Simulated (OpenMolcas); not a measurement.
**One shape, several levels: SeOF2 (SMILES O=[Se](F)F)**

We compute a comparison of 3 runs (HF/def2-SVP, HF/aug-pc-1, PBE0/def2-SVP) of SeOF2. 

The calculation is run with OpenMolcas 26.06.

2 further runs of the same task are left out: 1 that didn't finish, 1 set aside as unsound or not needed.

**1. Starting point**

SeOF2: 4 atoms, total charge 0, spin state singlet. As SMILES, `O=[Se](F)F`. Geometry: a GFN2-xTB relaxation, a rough one for these elements and not checked as a minimum.

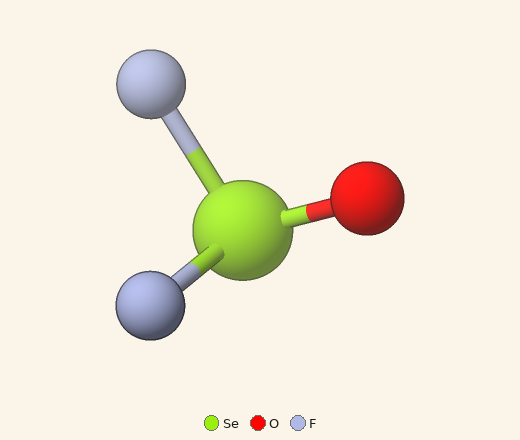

Viewed from a chosen angle; selenium green, oxygen red, fluorine light blue.

**2. Energy and gradient at HF/def2-SVP (run 1)**

File mol.input:

```
&GATEWAY
  BasLib=$CurrDir
  Coord
  4
  angstrom
  Se       0.123150       0.002620       0.623340
  O        1.473980      -0.030810      -0.078710
  F       -0.772290       1.309770      -0.282540
  F       -0.824830      -1.281580      -0.262090
  Basis=def2-SVP
  Group=NoSym

&SEWARD

&SCF
  Thresholds=1e-10 1e-07 1e-07 1e-05
  PrOrbitals=0

&ALASKA
```

The basis set def2-SVP is read from a file made from the Basis Set Exchange's data (not shown).

On the command line:

```bash
$ export MOLCAS_MEM=1860
$ pymolcas mol.input > mol.log
```

Log:

```text
--- Start Module: gateway ---
[...]
--- Stop Module: gateway /rc=_RC_ALL_IS_WELL_ ---
[...]
      Basis functions           74
[...]
--- Start Module: scf ---
[...]
       Convergence after  15 Iterations
[...]
::    Total SCF energy                              -2672.9502951171
[...]
      Total spin, S                                     0.0000000000
[...]
      Total electronic charge=   60.000000
      Total            charge=   -0.000000
[...]
      Dipole Moment (debye):
      Origin of the operator (angstrom)=    0.0230    0.0019    0.2853
                   X= -2.4862E-02               Y=  3.4246E-02               Z=  3.9825E+00           Total=  3.9828E+00
      Quadrupole Moment (debye*angstrom):
[...]
--- Stop Module: scf /rc=_RC_ALL_IS_WELL_ ---
[...]
--- Start Module: alaska ---
[...]
 *              Molecular gradients               *
 **************************************************
  Irreducible representation: a
 ------------------------------------------------------------------------------------------
                              X                       Y                       Z
 ------------------------------------------------------------------------------------------
  SE1               7.74538057590943E-02   -1.03995777305821E-03    5.69675648740215E-02
  O2               -2.59888309875649E-02    5.40709241210635E-04    5.20636112642592E-03
  F3               -2.49311533970769E-02    3.99249405390307E-02   -3.13766294739999E-02
  F4               -2.65338213744499E-02   -3.94256920073346E-02   -3.07972965265080E-02
 ------------------------------------------------------------------------------------------
--- Stop Module: alaska /rc=_RC_ALL_IS_WELL_ ---
[...]
```

Wall time 5.4 s (1 thread of Arm Neoverse V2, shared host); peak memory 0.43 GiB.

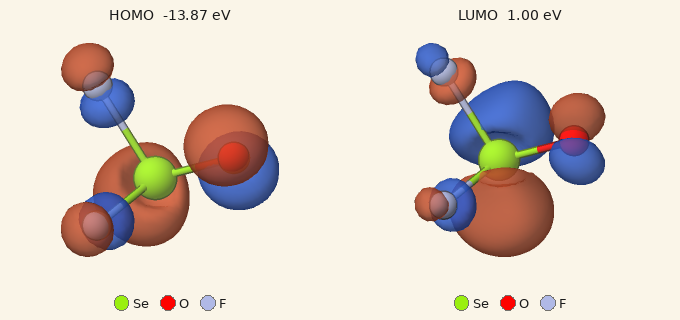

Frontier orbitals of this run, surfaces at ±0.2 Å^-3/2.

**3. The energy at HF/aug-pc-1 (Cholesky decomposition) (run 2)**

File test.input:

```
&GATEWAY
COORD
4
angstrom
Se       0.123150       0.002620       0.623340
O        1.473980      -0.030810      -0.078710
F       -0.772290       1.309770      -0.282540
F       -0.824830      -1.281580      -0.262090
BASIS
aug-pc-1
GROUP
NoSym
&SEWARD
HIGH
&SCF
ITERATIONS
85
CORE
PRORBITALS
1 2
```

On the command line:

```bash
$ export MOLCAS_MEM=1860
$ pymolcas test.input > test.log
```

Log:

```text
--- Start Module: gateway ---
[...]
--- Stop Module: gateway /rc=_RC_ALL_IS_WELL_ ---
--- Start Module: seward ---
[...]
      Basis functions          105
--- Stop Module: seward /rc=_RC_ALL_IS_WELL_ ---
[...]
--- Start Module: scf ---
[...]
       Convergence after  17 Iterations
[...]
::    Total SCF energy                              -2673.2983683869
[...]
      Total spin, S                                     0.0000000000
[...]
      Total electronic charge=   60.000000
      Total            charge=   -0.000000
[...]
      Dipole Moment (debye):
      Origin of the operator (angstrom)=    0.0230    0.0019    0.2853
                   X=  1.8883E-02               Y=  3.1028E-02               Z=  3.6971E+00           Total=  3.6973E+00
      Quadrupole Moment (debye*angstrom):
[...]
--- Stop Module: scf /rc=_RC_ALL_IS_WELL_ ---
[...]
```

It took 14 s on 1 thread of Arm Neoverse V2, shared host.

**4. Energy and forces at PBE0/def2-SVP (run 3)**

File job.inp:

```
>>> EXPORT MOLCAS_PRINT=2
&gateway
baslib = $CurrDir
coord
4
angstrom
Se       0.123150       0.002620       0.623340
O        1.473980      -0.030810      -0.078710
F       -0.772290       1.309770      -0.282540
F       -0.824830      -1.281580      -0.262090
basis = def2-SVP
group = NoSym
&seward
gridinput
Grid=UltraFine
End of Grid
&scf
ksdft = PBE0
thresholds = 1e-10 1e-07 1e-07 1e-05
prorbitals = 1 2
&alaska
```

The basis set def2-SVP is read from a file made from the Basis Set Exchange's data (not shown).

On the command line:

```bash
$ export MOLCAS_MEM=1860
$ pymolcas job.inp > job.log
```

Log:

```text
--- Start Module: gateway ---
[...]
--- Stop Module: gateway /rc=_RC_ALL_IS_WELL_ ---
[...]
      Basis functions           74
[...]
--- Start Module: scf ---
[...]
       Convergence after  16 Iterations
[...]
::    Total KS-DFT energy                           -2675.3363654659
[...]
      Total spin, S                                     0.0000000000
[...]
      Total electronic charge=   60.000000
      Total            charge=   -0.000000
[...]
      Dipole Moment (debye):
      Origin of the operator (angstrom)=    0.0230    0.0019    0.2853
                   X=  5.5565E-02               Y=  2.6079E-02               Z=  3.2053E+00           Total=  3.2059E+00
      Quadrupole Moment (debye*angstrom):
[...]
--- Stop Module: scf /rc=_RC_ALL_IS_WELL_ ---
[...]
--- Start Module: alaska ---
[...]
 *              Molecular gradients               *
 **************************************************
  Irreducible representation: a
 ------------------------------------------------------------------------------------------
                              X                       Y                       Z
 ------------------------------------------------------------------------------------------
  SE1               9.53422185801820E-02   -1.64073834898459E-03    1.26747823131552E-02
  O2               -6.76657394212086E-02    1.78860162155292E-03    2.66668896873838E-02
  F3               -1.31780284837930E-02    2.09184766732449E-02   -1.97517275270425E-02
  F4               -1.44984506753971E-02   -2.10663399457154E-02   -1.95899444735748E-02
 ------------------------------------------------------------------------------------------
--- Stop Module: alaska /rc=_RC_ALL_IS_WELL_ ---
[...]
```

Run time: 14 s. Hardware: 1 thread of Arm Neoverse V2, shared host; peak memory 0.43 GiB.

**5. Overview of the runs**

```
run                                 level  integral approximation      task   energy (Eh)  dipole moment (D)  HOMO energy (eV)  LUMO energy (eV)  wall time
  1                           HF/def2-SVP                    none  gradient  -2672.950295               3.98            -13.87              1.00      5.4 s
  2  HF/aug-pc-1 (Cholesky decomposition)                 CD high    energy  -2673.298368               3.70            -14.03              0.34       14 s
  3                         PBE0/def2-SVP                    none  gradient  -2675.336365               3.21             -9.90             -2.51       14 s
```

**6. Results**

| quantity | value |
| --- | --- |
| run 3: total energy | -2675.33637 Eh |
| run 3: dipole moment | 3.21 D |
| run 3: HOMO energy | -9.90 eV |
| run 3: LUMO energy | -2.51 eV |
| run 3: HOMO–LUMO gap | 7.39 eV |
| run 3: largest force on an atom | 4.947 eV/Å |

**Reading.** The dipole moment (its size) runs from 3.21 D (PBE0/def2-SVP) to 3.98 D (HF/def2-SVP). The HOMO–LUMO gap runs from 7.39 eV (PBE0/def2-SVP) to 14.87 eV (HF/def2-SVP). Exact exchange widens orbital gaps. All runs together took 34 s, the longest 14 s.
